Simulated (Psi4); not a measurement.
Single-point calculation of C$_{2}$H$_{6}$AlN (part 1 of 2)

The run: single-point calculation of C$_{2}$H$_{6}$AlN. Method and program: B3LYP/def2-TZVP, UKS, dispersion D3(BJ) (Psi4 1.11).

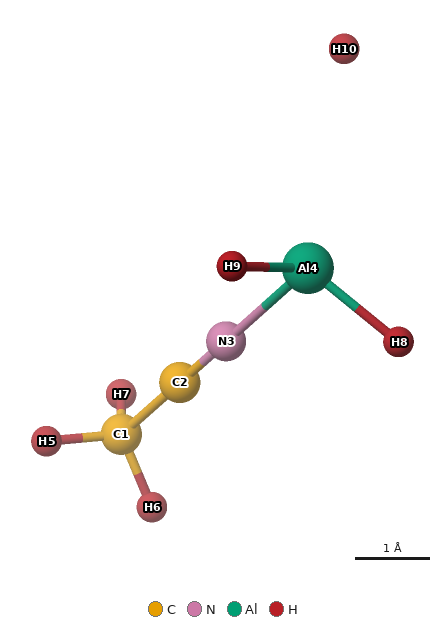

The structure as given in the input (ball-and-stick view, seen at a tilt; atoms are numbered from 1 in the order of the input). Sticks mark near contacts. Bond lengths as drawn: Al–H 1.60 Å, Al–N 2.02 Å, C–C 1.44 Å, C–H 1.09 Å and C–N 1.14 Å.

## The input (run.py)
```python
import psi4

psi4.set_memory('1600 MB')
psi4.set_num_threads(1)
psi4.set_output_file('output.dat', False)

m = psi4.geometry("""
C     -2.825545     1.055899    -0.878559
C     -2.170545     0.045099    -0.086359
N     -1.650745    -0.756101     0.542041
Al    -0.726445    -2.170701     1.655941
H     -3.324945     1.770099    -0.221959
H     -3.564445     0.588699    -1.531659
H     -2.087145     1.580599    -1.486959
H     -1.287945    -3.479501     0.926641
H     -1.335045    -1.805501     3.090041
H      2.621300    -1.275300     1.036200
symmetry c1
""")

psi4.set_options({
    'reference': 'uks',
    'guess_mix': True,
})

psi4.set_options({'reference': 'uhf', 'stability_analysis': 'follow', 'max_attempts': 5})
psi4.energy("scf/def2-TZVP")
psi4.set_options({'reference': 'uks', 'stability_analysis': 'none', 'guess': 'read', 'guess_mix': False})

E, wfn = psi4.energy("b3lyp-d3bj/def2-TZVP", return_wfn=True)
print('E =', round(E, 9))
```

Run on 1 thread of Intel Xeon @ 2.50GHz (Skylake/Cascade Lake), 160 GiB of memory available, shared host.

Command:
```bash
python run.py
```

## The program's output
```
Psi4 1.11 release

   => Loading Basis Set <=

    Name: DEF2-TZVP
    Role: ORBITAL
    Keyword: BASIS

         ---------------------------------------------------------
                                   SCF
                              UHF Reference
                        1 Threads,   1525 MiB Core
         ---------------------------------------------------------

  ==> Geometry <==

    Molecular point group: c1
    Full point group: C1

    Geometry (in Angstrom), charge = 0, multiplicity = 1:

       Center              X                  Y                   Z               Mass
    ------------   -----------------  -----------------  -----------------  -----------------
         C           -1.252755893797     1.880687676226    -1.477131590037    12.000000000000
         C           -0.597755893797     0.869887676226    -0.684931590037    12.000000000000
         N           -0.077955893797     0.068687676226    -0.056531590037    14.003074004430
         AL           0.846344106203    -1.345912323774     1.057368409963    26.981538530000
         H           -1.752155893797     2.594887676226    -0.820531590037     1.007825032230
         H           -1.991655893797     1.413487676226    -2.130231590037     1.007825032230
         H           -0.514355893797     2.405387676226    -2.085531590037     1.007825032230
         H            0.284844106203    -2.654712323774     0.328068409963     1.007825032230
         H            0.237744106203    -0.980712323774     2.491468409963     1.007825032230
         H            4.194089106203    -0.450511323774     0.437627409963     1.007825032230

  Running in c1 symmetry.

  Rotational constants: A =      0.83319  B =      0.06624  C =      0.06386 [cm^-1]
  Rotational constants: A =  24978.30373  B =   1985.89817  C =   1914.45990 [MHz]
  Nuclear repulsion =  128.232117452448108

  Charge       = 0
  Multiplicity = 1
  Electrons    = 38
  Nalpha       = 19
  Nbeta        = 19

  ==> Algorithm <==

  SCF Algorithm Type is DF.
  DIIS enabled.
  MOM disabled.
  Fractional occupation disabled.
  Guess Type is SAD.
  Energy threshold   = 1.00e-06
  Density threshold  = 1.00e-06
  Integral threshold = 1.00e-12

  ==> Primary Basis <==

  Basis Set: DEF2-TZVP
    Blend: DEF2-TZVP
    Number of shells: 70
    Number of basis functions: 166
    Number of Cartesian functions: 186
    Spherical Harmonics?: true
    Max angular momentum: 3

   => Loading Basis Set <=

    Name: (DEF2-TZVP AUX)
    Role: JKFIT
    Keyword: DF_BASIS_SCF

  ==> Integral Setup <==

  DFHelper Memory: AOs need 0.096 GiB; user supplied 1.118 GiB.
  SCF_SUBTYPE=INCORE selected. In-core MEM_DF algorithm will be used.
  Using in-core AOs.

  ==> MemDFJK: Density-Fitted J/K Matrices <==

    J tasked:                   Yes
    K tasked:                   Yes
    wK tasked:                   No
    Memory [MiB]:              1144
    Algorithm:                 Core
    Schwarz Cutoff:           1E-12
    Mask sparsity (%):       7.1563
    Fitting Condition:        1E-10

   => Auxiliary Basis Set <=

  Basis Set: (DEF2-TZVP AUX)
    Blend: DEF2-UNIVERSAL-JKFIT
    Number of shells: 149
    Number of basis functions: 463
    Number of Cartesian functions: 546
    Spherical Harmonics?: true
    Max angular momentum: 4

  Minimum eigenvalue in the overlap matrix is 1.2029963754E-04.
  Reciprocal condition number of the overlap matrix is 1.6329948153E-05.
    Using symmetric orthogonalization.

  ==> Pre-Iterations <==

  SCF Guess: Superposition of Atomic Densities via on-the-fly atomic UHF (no occupation information).

   -------------------------
    Irrep   Nso     Nmo
   -------------------------
     A        166     166
   -------------------------
    Total     166     166
   -------------------------

  ==> Iterations <==

                           Total Energy        Delta E     RMS |[F,P]|

   @DF-UHF iter SAD:  -374.19698028532400   -3.74197e+02   0.00000e+00
  Mixing beta HOMO/LUMO orbitals (19,20)
   @DF-UHF iter   1:  -375.38549138194520   -1.18851e+00   2.54331e-03 ADIIS/DIIS
   @DF-UHF iter   2:  -375.40298611166224   -1.74947e-02   2.01474e-03 ADIIS/DIIS
   @DF-UHF iter   3:  -375.50534085436789   -1.02355e-01   1.40629e-03 ADIIS/DIIS
   @DF-UHF iter   4:  -375.53162747090556   -2.62866e-02   3.62436e-04 ADIIS/DIIS
   @DF-UHF iter   5:  -375.53735793830384   -5.73047e-03   1.20171e-04 ADIIS/DIIS
   @DF-UHF iter   6:  -375.53838423196743   -1.02629e-03   5.93955e-05 DIIS
   @DF-UHF iter   7:  -375.53876365479368   -3.79423e-04   2.48893e-05 DIIS
   @DF-UHF iter   8:  -375.53884616392372   -8.25091e-05   1.05820e-05 DIIS
   @DF-UHF iter   9:  -375.53885929060914   -1.31267e-05   6.44098e-06 DIIS
   @DF-UHF iter  10:  -375.53886317035114   -3.87974e-06   5.44155e-06 DIIS
   @DF-UHF iter  11:  -375.53886718830859   -4.01796e-06   4.63652e-06 DIIS
   @DF-UHF iter  12:  -375.53887404270552   -6.85440e-06   2.89517e-06 DIIS
   @DF-UHF iter  13:  -375.53887734202374   -3.29932e-06   1.20746e-06 DIIS
   @DF-UHF iter  14:  -375.53887767594733   -3.33924e-07   7.12860e-07 DIIS
  Energy and wave function converged.

    Wavefunction stable under totally symmetric rotations.
    Lowest totally symmetric eigenvalue: 0.047392
    Lowest UHF->UHF stability eigenvalues:
       A 0.047392

    Stability analysis over.

  ==> Post-Iterations <==

   @Spin Contamination Metric:   9.083629246E-01
   @S^2 Expected:                0.000000000E+00
   @S^2 Observed:                9.083629246E-01
   @S   Expected:                0.000000000E+00
   @S   Observed:                0.000000000E+00

    Orbital Energies [Eh]
    ---------------------

    Alpha Occupied:

       1A    -58.435735     2A    -15.641905     3A    -11.361829
       4A    -11.325743     5A     -4.850227     6A     -3.167621
       7A     -3.163384     8A     -3.161432     9A     -1.305101
      10A     -1.095743    11A     -0.772816    12A     -0.703294
      13A     -0.680187    14A     -0.678940    15A     -0.543324
      16A     -0.542700    17A     -0.478314    18A     -0.385075
      19A     -0.234936

    Alpha Virtual:

      20A      0.082717    21A      0.088785    22A      0.113927
      23A      0.114092    24A      0.135413    25A      0.160102
      26A      0.181163    27A      0.182522    28A      0.183095
      29A      0.207180    30A      0.238792    31A      0.280389
      32A      0.280970    33A      0.288958    34A      0.289092
      35A      0.297680    36A      0.330065    37A      0.337738
      38A      0.381917    39A      0.394236    40A      0.429371
      41A      0.437673    42A      0.457774    43A      0.477156
      44A      0.493740    45A      0.517802    46A      0.550794
      47A      0.565136    48A      0.580919    49A      0.583812
      50A      0.632033    51A      0.648531    52A      0.664152
      53A      0.717498    54A      0.718673    55A      0.752784
      56A      0.769260    57A      0.792692    58A      0.855713
      59A      0.861001    60A      0.909568    61A      0.912790
      62A      0.924487    63A      0.948288    64A      0.971907
      65A      0.996677    66A      0.998622    67A      1.019648
      68A      1.072555    69A      1.087966    70A      1.107934
      71A      1.126099    72A      1.138061    73A      1.211713
      74A      1.212291    75A      1.235248    76A      1.353206
      77A      1.449833    78A      1.458467    79A      1.473236
      80A      1.480190    81A      1.484725    82A      1.693733
      83A      1.696244    84A      1.701732    85A      1.711505
      86A      1.768737    87A      1.769617    88A      1.772559
      89A      1.776947    90A      1.804510    91A      1.833290
      92A      1.979358    93A      1.980062    94A      1.985323
      95A      2.030050    96A      2.163215    97A      2.191692
      98A      2.210766    99A      2.218860   100A      2.284075
     101A      2.299777   102A      2.313426   103A      2.348268
     104A      2.449925   105A      2.504769   106A      2.522174
     107A      2.525851   108A      2.561388   109A      2.569659
     110A      2.619305   111A      2.620536   112A      2.682968
     113A      2.698237   114A      2.711329   115A      2.711804
     116A      2.843636   117A      2.846246   118A      2.926187
     119A      2.928902   120A      2.953661   121A      2.995719
     122A      3.054433   123A      3.083822   124A      3.091813
     125A      3.130189   126A      3.182997   127A      3.186260
     128A      3.212598   129A      3.331970   130A      3.334680
     131A      3.417367   132A      3.419696   133A      3.537510
     134A      3.612982   135A      3.740077   136A      3.835500
     137A      3.840500   138A      3.924857   139A      3.925242
     140A      3.940095   141A      4.233107   142A      4.234190
     143A      4.271625   144A      4.276055   145A      4.594689
     146A      4.725677   147A      4.726393   148A      4.831880
     149A      4.952037   150A      4.960900   151A      5.008474
     152A      5.009229   153A      5.189937   154A      5.534479
     155A      5.536550   156A      6.065311   157A      6.067609
     158A      6.174623   159A      6.592201   160A      8.109690
     161A      9.972772   162A     10.028091   163A     10.233984
     164A     23.463529   165A     24.506308   166A     33.738731

    Beta Occupied:

       1A    -58.431611     2A    -15.644766     3A    -11.358807
       4A    -11.326115     5A     -4.843411     6A     -3.160600
       7A     -3.158658     8A     -3.153591     9A     -1.307264
      10A     -1.095700    11A     -0.768792    12A     -0.700346
      13A     -0.677846    14A     -0.676716    15A     -0.546490
      16A     -0.546447    17A     -0.459279    18A     -0.452614
      19A     -0.376188

    Beta Virtual:

      20A      0.087054    21A      0.087668    22A      0.116553
      23A      0.132620    24A      0.144820    25A      0.173716
      26A      0.181762    27A      0.184247    28A      0.186677
      29A      0.219439    30A      0.253908    31A      0.287425
      32A      0.288813    33A      0.295245    34A      0.298906
      35A      0.307524    36A      0.345076    37A      0.353439
      38A      0.395738    39A      0.423140    40A      0.433553
      41A      0.434165    42A      0.457071    43A      0.469015
      44A      0.480708    45A      0.502379    46A      0.525751
      47A      0.568270    48A      0.582016    49A      0.586043
      50A      0.639338    51A      0.655522    52A      0.665272
      53A      0.717060    54A      0.718739    55A      0.755947
      56A      0.774469    57A      0.797289    58A      0.862476
      59A      0.867287    60A      0.917701    61A      0.932651
      62A      0.941804    63A      0.962295    64A      0.982108
      65A      1.004696    66A      1.008350    67A      1.039821
      68A      1.080544    69A      1.089072    70A      1.115925
      71A      1.137232    72A      1.145579    73A      1.217930
      74A      1.219192    75A      1.244233    76A      1.354425
      77A      1.450390    78A      1.456862    79A      1.474824
      80A      1.480992    81A      1.484997    82A      1.643254
      83A      1.647414    84A      1.689930    85A      1.694438
      86A      1.708693    87A      1.712025    88A      1.735402
      89A      1.771317    90A      1.774107    91A      1.809609
      92A      1.979855    93A      1.981318    94A      1.985389
      95A      2.033865    96A      2.170063    97A      2.193717
      98A      2.211392    99A      2.220274   100A      2.290008
     101A      2.309283   102A      2.321240   103A      2.353013
     104A      2.453471   105A      2.507191   106A      2.522486
     107A      2.525571   108A      2.563281   109A      2.572667
     110A      2.585656   111A      2.618060   112A      2.620133
     113A      2.698123   114A      2.711747   115A      2.711936
     116A      2.848190   117A      2.850631   118A      2.924189
     119A      2.927751   120A      2.954574   121A      2.995738
     122A      3.057402   123A      3.084936   124A      3.093558
     125A      3.133104   126A      3.188633   127A      3.191769
     128A      3.213312   129A      3.333603   130A      3.336484
     131A      3.418218   132A      3.419890   133A      3.538611
     134A      3.613002   135A      3.741141   136A      3.836631
     137A      3.840873   138A      3.925040   139A      3.925358
     140A      3.939477   141A      4.233429   142A      4.234340
     143A      4.267453   144A      4.271886   145A      4.594703
     146A      4.725823   147A      4.726136   148A      4.831705
     149A      4.945477   150A      4.954408   151A      5.006777
     152A      5.007608   153A      5.189528   154A      5.532543
     155A      5.535376   156A      6.064155   157A      6.066697
     158A      6.173767   159A      6.591996   160A      8.116312
     161A      9.982231   162A     10.030060   163A     10.236516
     164A     23.463309   165A     24.508104   166A     33.737267

    Final Occupation by Irrep:
              A
    DOCC [    19 ]
    SOCC [     0 ]
    NA   [    19 ]
    NB   [    19 ]

  @DF-UHF Final Energy:  -375.53887767594733

   => Energetics <=

    Nuclear Repulsion Energy =            128.2321174524481080
    One-Electron Energy =                -770.3285927618636606
    Two-Electron Energy =                 266.5575976334682764
    Total Energy =                       -375.5388776759473330

  UHF NO Occupations:
  HONO-2 :   17  A 1.9993102
  HONO-1 :   18  A 1.9978585
  HONO-0 :   19  A 1.3136218
  LUNO+0 :   20  A 0.6863782
  LUNO+1 :   21  A 0.0021415
  LUNO+2 :   22  A 0.0006898
  LUNO+3 :   23  A 0.0003207

Computation Completed

Properties will be evaluated at   0.000000,   0.000000,   0.000000 [a0]

Properties computed using the SCF density matrix

 Multipole Moments:

 ------------------------------------------------------------------------------------
     Multipole            Electronic (a.u.)      Nuclear  (a.u.)        Total (a.u.)
 ------------------------------------------------------------------------------------

 L = 1.  Multiply by 2.5417464519 to convert [e a0] to [Debye]
 Dipole X            :         -1.3667814           -0.3548508           -1.7216322
 Dipole Y            :         -0.9792363            3.4302927            2.4510563
 Dipole Z            :          0.7204062           -2.6483405           -1.9279343
 Magnitude           :                                                    3.5621097

 ------------------------------------------------------------------------------------

	total time  =          7 seconds =       0.12 minutes

   => Loading Basis Set <=

    Name: DEF2-TZVP
    Role: ORBITAL
    Keyword: BASIS

   => B3LYP-D3(BJ): Empirical Dispersion <=

        s6 =       1.000000
        s8 =       1.988900
        a1 =       0.398100
        a2 =       4.421100
```

Run time: the Psi4 run behind this (10 atoms in its input) took 29 s of wall time on one thread of Intel Xeon Platinum 8259CL (Skylake/Cascade Lake). The machine was shared with other jobs, which can slow a run.
